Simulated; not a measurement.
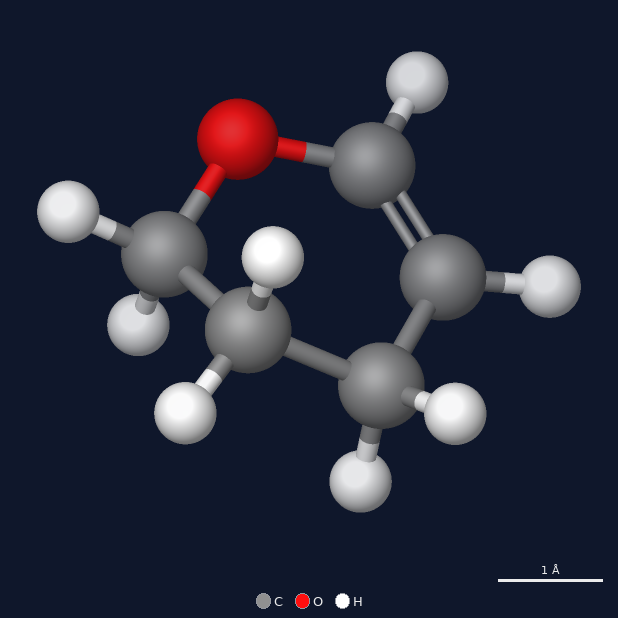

The picture shows the input geometry.

Input file:

```yaml
crystal:
  periodic: [false, false, false]
  atoms:
    - {symbol: C, position_ang: [-0.233918, 0.565590, 1.294848]}
    - {symbol: C, position_ang: [-1.416947, 0.273270, 0.759741]}
    - {symbol: O, position_ang: [-1.617295, -0.236504, -0.476469]}
    - {symbol: C, position_ang: [-0.470867, -0.208659, -1.315444]}
    - {symbol: C, position_ang: [0.777364, -0.661456, -0.587123]}
    - {symbol: C, position_ang: [1.050833, 0.268038, 0.588174]}
    - {symbol: H, position_ang: [-0.217596, 0.992465, 2.290059]}
    - {symbol: H, position_ang: [-2.354872, 0.417746, 1.283495]}
    - {symbol: H, position_ang: [-0.339386, 0.816551, -1.686333]}
    - {symbol: H, position_ang: [-0.707541, -0.854929, -2.161490]}
    - {symbol: H, position_ang: [1.618311, -0.685743, -1.284881]}
    - {symbol: H, position_ang: [0.621582, -1.682775, -0.226496]}
    - {symbol: H, position_ang: [1.760999, -0.196299, 1.279841]}
    - {symbol: H, position_ang: [1.529354, 1.192713, 0.242069]}
basis:
  gaussian: {orbitals: def2-SVP}
hamiltonian: {xc: {name: r2SCAN}, dispersion: rvv10}
md: {timestep: 0.5 fs, n_steps: 20, ensemble: nvt_nose_hoover, temperature: 300, initial_velocities: maxwell_boltzmann, seed: 980}
```

It was started with:

```sh
dft run in.yaml --threads 4 --pin off --events-out ev --progress --plain --max-ram 10444MiB
```

Output (its end):

```
mean field -7349.98958933 eV, -270.1071354061 hartree, gradient 1.1e-5 eV, S^2 0.000000; 1 other end points of the search recorded, 0 dependent functions left out
the calculation of the forces begins
reference -7349.98959962 eV, -270.1071357842 hartree; 23, 23 occupied and 101, 101 virtual orbitals, 1397 factors
md step    20: t =    10.00 fs  T =   131.5 K  F+E_penalty+E_count = -7349.98958933 eV  E_kin = 0.203904 eV  conserved = -7349.78634951 eV  (50 SCF iters)
Total energy: -7349.98959962 eV, -270.1071357842 hartree
Atom 0 at    -0.211885     0.572059     1.304018 Å, force    -1.271422    -0.535221    -0.976472 eV/Å
Atom 1 at    -1.419328     0.302088     0.736723 Å, force     0.432656    -0.398685     0.905911 eV/Å
Atom 2 at    -1.663203    -0.240378    -0.478903 Å, force     0.860465     0.115619    -0.385002 eV/Å
Atom 3 at    -0.509300    -0.198855    -1.332442 Å, force     1.198898    -1.854755     0.769304 eV/Å
Atom 4 at     0.831347    -0.673661    -0.575805 Å, force    -1.151921     1.940532    -0.812438 eV/Å
Atom 5 at     1.060392     0.252595     0.607635 Å, force    -0.096194    -0.235503     0.122318 eV/Å
Atom 6 at    -0.235465     0.924804     2.322340 Å, force     0.113356     0.292811     0.490650 eV/Å
Atom 7 at    -2.334938     0.348606     1.323087 Å, force    -0.288211     0.281269     0.027314 eV/Å
Atom 8 at    -0.436591     0.795435    -1.743718 Å, force     0.379151     0.905575    -0.140515 eV/Å
Atom 9 at    -0.663921    -0.888818    -2.175514 Å, force    -0.389244    -0.018646     0.081644 eV/Å
Atom 10 at     1.701968    -0.632758    -1.239660 Å, force    -0.024394     0.133979    -0.427620 eV/Å
Atom 11 at     0.769053    -1.694070    -0.275382 Å, force    -0.540759    -1.262360     0.423479 eV/Å
Atom 12 at     1.781361    -0.153563     1.319466 Å, force     0.278385    -0.334703     0.244110 eV/Å
Atom 13 at     1.524684     1.153737     0.245085 Å, force     0.499233     0.970088    -0.322684 eV/Å
Dipole moment:     0.271880    -0.006273    -0.085612 e Å
```

The calculation finished and met its thresholds.

Timing: the calculation behind this (14 atoms in its input) needed 77 s on 4 threads of Arm Neoverse V2. The host was shared, so the time is rough. The program was a development build.
